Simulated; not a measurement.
# Tl chain started as a strip of triangles: one chain at several levels of theory, part 3 of 4

How many channels does the Tl chain started as a strip of triangles carry, and how sure is the answer?

DFT PBE, plane waves, PAW; relaxation of a chain's period (the session's first sound run).

So far, conductance of the lead as this run defines it (G₀): 4.00 in steps 3, 5 and 7.

## (8) The relaxed wire

This step: DFT PBEsol, plane waves, PAW; relaxation of a chain's period.

The relaxation is repeated under another functional. PBEsol weakens PBE's gradient terms and usually lands between LDA and PBE.

input.yaml

```yaml
crystal:
  lattice:
    - [9.0, 0.0, 0.0]
    - [0.0, 7.5, 0.0]
    - [0.0, 0.0, 2.83765]
  atoms:
    - { symbol: Tl, position: [0.365311111, 0.5, 0.0], spin: 0.5 }
    - { symbol: Tl, position: [0.634688889, 0.5, 0.5], spin: 0.5 }
magnetization:
  spin_polarized: true
kpoints:
  mp_grid: { grid: [1, 1, 29] }
scf:
  occupations: { method: fermi_dirac, width: 0.05 }
hamiltonian:
  xc: pbesol
relax:
  cell: { fix: [a, b, alpha, beta, gamma] }
  max_steps: 60
```

On the command line:

```bash
> dft run input.yaml --threads 4 --pin off --max-ram 8192MiB --backend cpu --events-out ev --progress --plain --runs-dir out
```

Numbers of over 12 decimals in the logs are rounded to 6 here.

Output:

```text
[...]
Crystal: 2 atoms, lattice volume = 191.541 Å³
Basis set: ecut = 420 eV, 3755 PW (Γ), exchange–correlation on 128×108×40 points (8 copies of the dense FFT grid, shifted against one another)
Bands: 18, of which v1, the nominal top of the filled ones, is band 13 counted from 1 (12 counted from 0)
Symmetry: 8 space group operations
[...]
0.000000       0.239937       0.000000
        0.000000       0.000000      -0.029549
  P = ⅓ Tr σ = -0.1951 GPa (-1.951 kbar)
--- Relaxed structure (5 steps of the walk, 5 accepted, 1 SCFs on fresh bases) ---
[...]
cell:  # Å, volume = 199.3999 Å³
    - [9.0, 0.0, 0.0]
    - [0.0, 7.5, 0.0]
    - [0.0, 0.0, 2.954073]
  atoms:
    - { symbol: Tl, position: [0.333863, 0.5, 0.0] }
    - { symbol: Tl, position: [0.666137, 0.5, 0.5] }
[key lines of the parts left out:]
SCF converged after 6 iterations
Magnetization: -0.0000 μB (13.0000 up, 13.0000 down)
Free energy (F): -22589.974156 eV
Fermi energy:    0.304383 eV
```

The job ended after 16 s (4 threads of AMD EPYC 7R43, shared host; peak memory 0.55 GiB).

The steps of the relaxation:

| step | energy less that of the first step (eV) | largest force component (eV/Å) | pressure (GPa) | volume (Å³) |
| --- | --- | --- | --- | --- |
| 1 | 0.0000 | 2.1975 | 2.71 | 191.54 |
| 2 | -0.5030 | 0.3817 | 0.59 | 194.60 |
| 3 | -0.5368 | 0.1796 | 0.19 | 196.73 |
| 4 | -0.5495 | 0.0185 | -0.18 | 198.89 |
| 5 | -0.5497 | 0.0040 | -0.19 | 199.40 |
| 6* | -0.5502 | 0.0040 | -0.20 | 199.40 |

Relaxation steps marked * repeat the geometry before them on a plane-wave basis chosen anew for their cell, so energy and pressure can jump there.

The run keeps the 8 symmetry operations that it works with, so distortions that break them were not tested.

| cell as run | before | after | change |
| --- | --- | --- | --- |
| c (Å) | 2.838 | 2.954 | +4.1 % |

The atoms that moved most (Å, along periodic axes as changes of fractional coordinates times the final cell, across vacuum about the mean position):

| atom | dx | dy | dz | length |
| --- | --- | --- | --- | --- |
| Tl1 | -0.283 | 0.000 | 0.000 | 0.283 |
| Tl2 | 0.283 | 0.000 | 0.000 | 0.283 |

The relaxed structure:

```
Tl
1.0
     9.00000    0.00000    0.00000
     0.00000    7.50000    0.00000
     0.00000    0.00000    2.95407
Tl
2
Direct
  0.33386 0.50000 0.00000
  0.66614 0.50000 0.50000
```

The cell's length comes to 2.954 Å, -3.4 % against the first run, with no moment.

The cell grew by 4.1 % in its periodic edges. First to last step the energy falls by 0.550 eV, across changes of basis; the largest move, 0.28 Å, is that of Tl1 and 1 other atom alike.

## (9) The wire at its relaxed period, level PBEsol, cutoff 420 eV

This step: DFT PBEsol, plane waves, PAW; channels and complex bands of a perfect chain.

The channels are counted again under PBEsol, at the period that it gave.

input.yaml

```yaml
crystal:
  lattice:
    - [9.0, 0.0, 0.0]
    - [0.0, 7.5, 0.0]
    - [0.0, 0.0, 2.9540730563]
  atoms:
    - { symbol: Tl, position: [0.333862513, 0.5, 0.0] }
    - { symbol: Tl, position: [0.666137487, 0.5, 0.5] }
kpoints:
  mp_grid: { grid: [1, 1, 28] }
  band_path: { path: ["Γ", Z], npoints: 60 }
scf:
  occupations: { method: fermi_dirac, width: 0.05 }
hamiltonian:
  xc: pbesol
output:
  transmission:
    e_range: [-2, 2]
    de: 0.035
    kmesh: [1, 1]
    reduced_basis: true
    leads: [[0, 0]]
  dos: { projected: true, e_range: [-6, 4] }
```

Output:

```text
[...]
Crystal: 2 atoms, lattice volume = 199.400 Å³
Basis set: ecut = 420 eV, 3871 PW (Γ)
Bands: 17, of which v1, the nominal top of the filled ones, is band 13 counted from 1 (12 counted from 0)
Symmetry: 8 space group operations
[...]
k-points: 15 of 28
[...]
k-point 14: bands = [... 9 lower, -10.6329, -3.1879, -3.1879, -0.4953, -0.4953, 3.9754, 3.9754, 4.3040]
--- Transmission ---
  basis      : 595 plane waves across, 4 finite elements along
  points     : 1, standing for a mesh of 1 x 1
[...]
crystal 0  : Tl2, at the sites [0, 0], period 2.9541 Å: whole cells are its period
[...]
filled         : 10.5 meV under the level at which it is neutral
    channels       : 4.000000e0 a spin
[...]
[key lines of the parts left out:]
SCF converged after 7 iterations
Free energy (F): -22589.966382 eV
Fermi energy:    0.265501 eV
```

It took 43 s on 4 threads; peak memory 0.79 GiB; 2.1 min of CPU time.

Table of open channels of the lead, one spin by energy, zero at the Fermi level:

| energy (eV) | open channels of the lead, one spin |
| --- | --- |
| -1.195 | 0 |
| -0.985 | 2 |
| -0.810 | 3 |
| -0.600 | 3 |
| -0.390 | 4 |
| -0.215 | 4 |
| -0.005 | 4 |
| 0.205 | 4 |
| 0.415 | 4 |
| 0.590 | 4 |
| 0.800 | 4 |
| 1.010 | 4 |
| 1.185 | 5 |
| 1.395 | 5 |
| 1.605 | 5 |
| 1.815 | 3 |

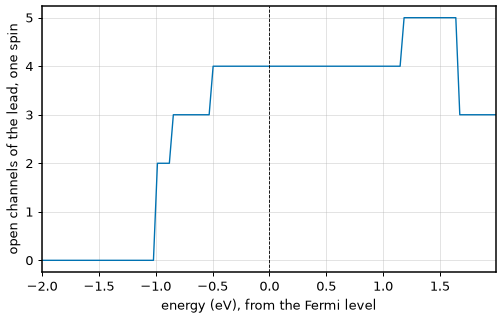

Open channels of the lead, one spin, plotted against energy.

At the computed energy nearest the Fermi level there are 4 channels a spin, and the thermal average gives 4.00 G₀.

## (10) The series together

Times are for 4 threads of AMD EPYC 7R43, shared host. Results by setting:

| no. | level | conductance of the lead as this run defines it (G₀) | time | memory (GiB) |
| --- | --- | --- | --- | --- |
| 1 | PBE | 4.000 | 69 s | 0.73 |
| 2 | r2SCAN | 4.000 | 49 s | 1.1 |
| 3 | LDA | 4.000 | 33 s | 0.74 |
| 4 | PBEsol | 4.000 | 43 s | 0.79 |

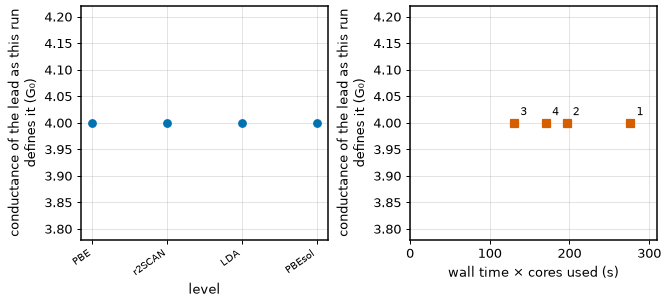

The series as plots; the last panel sets the first result against cost, with the runs numbered as in the table.

## (11) The relaxed wire, cutoff 1800 eV

This step: DFT PBE, plane waves, PAW (JTH); relaxation of a chain's period.

The same functional on other atomic datasets tests how far the result hangs on the treatment of the cores. Against the first PBE run of this kind, the cutoff is 1800 eV against 420.

input.yaml

```yaml
crystal:
  lattice:
    - [9.0, 0.0, 0.0]
    - [0.0, 7.5, 0.0]
    - [0.0, 0.0, 2.83765]
  atoms:
    - { symbol: Tl, position: [0.365311111, 0.5, 0.0], spin: 0.5 }
    - { symbol: Tl, position: [0.634688889, 0.5, 0.5], spin: 0.5 }
magnetization:
  spin_polarized: true
kpoints:
  mp_grid: { grid: [1, 1, 29] }
scf:
  occupations: { method: fermi_dirac, width: 0.05 }
hamiltonian:
  xc: pbe
  pseudopotentials: { kind: paw, source: jth }
relax:
  cell: { fix: [a, b, alpha, beta, gamma] }
  max_steps: 60
```

Output:

```text
[...]
0.000000       0.211554       0.000000
        0.000000       0.000000      -0.012951
  P = ⅓ Tr σ = -0.2125 GPa (-2.125 kbar)
--- Relaxed structure (6 steps of the walk, 6 accepted, 1 SCFs on fresh bases) ---
[...]
cell:  # Å, volume = 206.2520 Å³
    - [9.0, 0.0, 0.0]
    - [0.0, 7.5, 0.0]
    - [0.0, 0.0, 3.055585]
  atoms:
    - { symbol: Tl, position: [0.324327, 0.5, 0.0] }
    - { symbol: Tl, position: [0.675673, 0.5, 0.5] }
[key lines of the parts left out:]
SCF converged after 7 iterations
Magnetization: -0.0000 μB (13.0000 up, 13.0000 down)
Free energy (F): -22768.514992 eV
Fermi energy:    0.171103 eV
```

The job ended after 3.1 min (4 threads; peak memory 2.3 GiB; 9.4 min of CPU time).

The cell's length comes to 3.056 Å, -0.1 % against the first run, with no moment.

## (12) Relaxing the period

This step: DFT PBE, plane waves, PAW; relaxation of a chain's period.

No moment formed, so a run without spin should agree; this checks it and saves time.

input.yaml, the sections that differ from step 11:

```yaml
crystal:
  lattice:
    - [9.0, 0.0, 0.0]
    - [0.0, 7.5, 0.0]
    - [0.0, 0.0, 2.83765]
  atoms:
    - { symbol: Tl, position: [0.365311111, 0.5, 0.0] }
    - { symbol: Tl, position: [0.634688889, 0.5, 0.5] }
hamiltonian:
  xc: pbe
# kpoints, scf, relax: as in step 11
# magnetization: removed
```

Output:

```text
[...]
Crystal: 2 atoms, lattice volume = 191.541 Å³
Basis set: ecut = 420 eV, 3755 PW (Γ), exchange–correlation on 128×108×40 points (8 copies of the dense FFT grid, shifted against one another)
Bands: 17, of which v1, the nominal top of the filled ones, is band 13 counted from 1 (12 counted from 0)
Symmetry: 8 space group operations
[...]
k-points: 15 of 29
[...]
-0.836547       0.000000       0.000000
        0.000000       0.211035       0.000000
        0.000000       0.000000      -0.018715
  P = ⅓ Tr σ = -0.2147 GPa (-2.147 kbar)
--- Relaxed structure (6 steps of the walk, 6 accepted, 1 SCFs on fresh bases) ---
[...]
cell:  # Å, volume = 206.3625 Å³
    - [9.0, 0.0, 0.0]
    - [0.0, 7.5, 0.0]
    - [0.0, 0.0, 3.057221]
  atoms:
    - { symbol: Tl, position: [0.324278, 0.5, 0.0] }
    - { symbol: Tl, position: [0.675722, 0.5, 0.5] }
[key lines of the parts left out:]
SCF converged after 6 iterations
Free energy (F): -22887.248364 eV
Fermi energy:    0.345162 eV
```

Wall time 8 s (4 threads); peak memory 0.52 GiB.

The cell's length comes to 3.057 Å, +0.0 % against the first run, with spin left out.

## (13) Side by side

Times are for 4 threads of AMD EPYC 7R43, shared host. Results by setting:

| no. | level | cell length along the wire (Å) | time | memory (GiB) |
| --- | --- | --- | --- | --- |
| 1 | PBE | 3.057 | 30 s | 0.55 |
| 2 | r2SCAN | 2.981 | 97 s | 1.0 |
| 3 | LDA | 2.903 | 12 s | 0.52 |
| 4 | PBEsol | 2.954 | 16 s | 0.55 |
| 5 | PBE, JTH files | 3.056 | 3.1 min | 2.3 |
| 6 | PBE, no spin | 3.057 | 8 s | 0.52 |

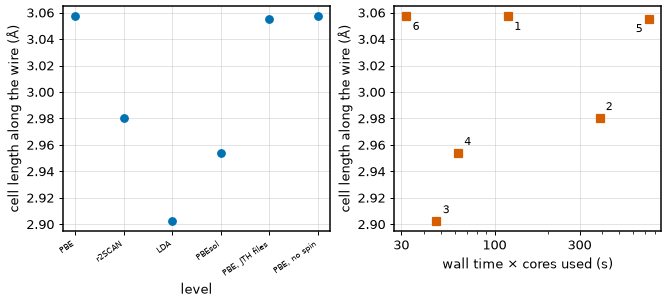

The series as plots; the last panel sets the first result against cost, with the runs numbered as in the table.

## (14) Two-component spinors

This step: DFT PBE, plane waves, fully relativistic PAW; channels of a perfect chain with spin-orbit coupling.

Spin-orbit coupling mixes the spins and splits bands that cross or touch without it, so it can open or close channels. Fully relativistic datasets take the place of the scalar ones. The window is narrow, since spinor matrices are twice as large.

input.yaml

```yaml
crystal:
  lattice:
    - [9.0, 0.0, 0.0]
    - [0.0, 7.5, 0.0]
    - [0.0, 0.0, 3.0572160622]
  atoms:
    - { symbol: Tl, position: [0.324278319, 0.5, 0.0] }
    - { symbol: Tl, position: [0.675721681, 0.5, 0.5] }
kpoints:
  mp_grid: { grid: [1, 1, 27] }
  band_path: { path: ["Γ", Z], npoints: 60 }
scf:
  occupations: { method: fermi_dirac, width: 0.05 }
hamiltonian:
  xc: pbe
  pseudopotentials: { kind: paw_fr }
output:
  transmission:
    e_range: [-0.42, 0.42]
    de: 0.035
    kmesh: [1, 1]
    reduced_basis: false
    leads: [[0, 0]]
magnetization:
  noncollinear: true
  spin_orbit: true
```

Output:

```text
[...]
non-collinear run that drives no moment, with spin-orbit: no starting moment large enough to seed its density (crystal.atoms[].spin), no starting occupations that ask for one, no magnetisation constraint and no magnetic field, so the semilocal B_xc is pinned to zero
Crystal: 2 atoms, lattice volume = 206.362 Å³
Basis set: ecut = 420 eV, 4017 PW (Γ)
Bands: 34, of which v1, the nominal top of the filled ones, is band 26 counted from 1 (25 counted from 0)
Symmetry: 8 space group operations + 8 with time reversal
[...]
k-points: 14 of 27
Projection manifold: j_resolved (fully-relativistic pseudo-atomic orbitals)
[...]
SCF iter   1: F=—  HF=-22958.983687 eV  |F-HF|=—  |Δ(HF+E_count)|=         —  Δρ=7.39e-3  dr2=2.92e-1  dr2_m=0.00e0 (ungated)  ethr=3.10e-3  |M|=0.00e0 ∫|m|=0.00e0 μB  |m|>n=0.0e0 m-floor=0.0e0 τ_xc=0.0e0  β_m=1.00  ⟨swp⟩=8.2  Hψ=1277  notcnv=0  defer=2
[...]
spin=Noncollinear: LDOS preconditioning applied to the charge; magnetization (m_x, m_y, m_z) channels mix plain (no charge-response kernel on spin).
SCF iter   2: F=—  HF=-22958.884552 eV  |F-HF|=—  |Δ(HF+E_count)|=   9.91e-2  Δρ=3.55e-3  dr2=2.89e-2  dr2_m=0.00e0 (ungated)  ethr=1.12e-3  |M|=0.00e0 ∫|m|=0.00e0 μB  |m|>n=0.0e0 m-floor=0.0e0 τ_xc=0.0e0  β_m=1.00  ⟨swp⟩=3.1  Hψ=515  notcnv=0  defer=26
[...]
SCF iter   8: F=-22958.889205 eV  HF=-22958.889205 eV  |F-HF|=1.71e-9  |Δ(HF+E_count)|=   3.69e-7  Δρ=1.50e-6  dr2=8.11e-9  dr2_m=0.00e0 (ungated)  ethr=3.85e-10  |M|=0.00e0 ∫|m|=0.00e0 μB  |m|>n=0.0e0 m-floor=0.0e0 τ_xc=0.0e0  ⟨swp⟩=8.4  Hψ=758  notcnv=0
SCF 1 converged in 8 iterations: F = -22958.889205 eV  dr2 = 8.11e-9
[...]
transmission: 4 of 4 steps passed
SCF converged after 8 iterations
Magnetization: |M| = 0.0000 μB,  M = (+0.0000, +0.0000, +0.0000) μB
Absolute magnetization: 0.0000 μB (∫|m|)
  site 0: m = (+0.0000, +0.0000, +0.0000) μB, |m| = 0.0000 μB  (R = 1.26 Å)
  site 1: m = (+0.0000, +0.0000, +0.0000) μB, |m| = 0.0000 μB  (R = 1.26 Å)
Free energy (F): -22958.889205 eV
[...]
Internal energy: -22958.873832 eV  (E = F + TS)
E sigma→0 (E₀):  -22958.881519 eV
Entropy (-TS):   -0.015373 eV (-7.687 meV/atom)
Fermi energy:    0.228518 eV
[...]
--- Band table (eV; the first three rows and the last of 14) ---
  k-point 0: bands = [... 22 lower, -5.9752, -5.9752, -0.6015, -0.6015, -0.0977, -0.0977, 1.4259, 1.4259, ... 4 higher]
  k-point 1: bands = [... 22 lower, -5.9564, -5.9564, -0.5732, -0.5732, -0.0707, -0.0707, 1.4529, 1.4529, ... 4 higher]
  k-point 2: bands = [... 22 lower, -5.8995, -5.8995, -0.4887, -0.4887, 0.0100, 0.0100, 1.5333, 1.5333, ... 4 higher]
  k-point 13: bands = [... 22 lower, -3.1667, -3.1667, -0.7175, -0.7175, -0.3729, -0.3729, 3.3627, 3.3627, ... 4 higher]
--- Transmission ---
  basis      : 595 plane waves across, 4 finite elements along
  points     : 1, standing for a mesh of 1 x 1
[...]
crystal 0  : Tl2, at the sites [0, 0], period 3.0572 Å: whole cells are its period
[...]
filled         : 5.2 meV over the level at which it is neutral
    channels       : 8.000000e0 of both spins
[...]
```

Wall time 11 min (4 threads); peak memory 4.5 GiB; 31 min of CPU time.

Numbers from this step:

```yaml
energy_at_zero_smearing: -22958.8815 eV
channels_at_the_energy_nearest_the_fermi_level_both_spins: 8
```

[end of part 3 of 4]

[Logs are printed without paths, hosts, clocks, repeated set-up lines and the standing remarks that a program may print on its own settings, such as how far it seeks lower states.]

[Hosts, paths, dates, database ids (printed as entryN), source tags and the programs' standing remarks are cut or masked in the printed files.]
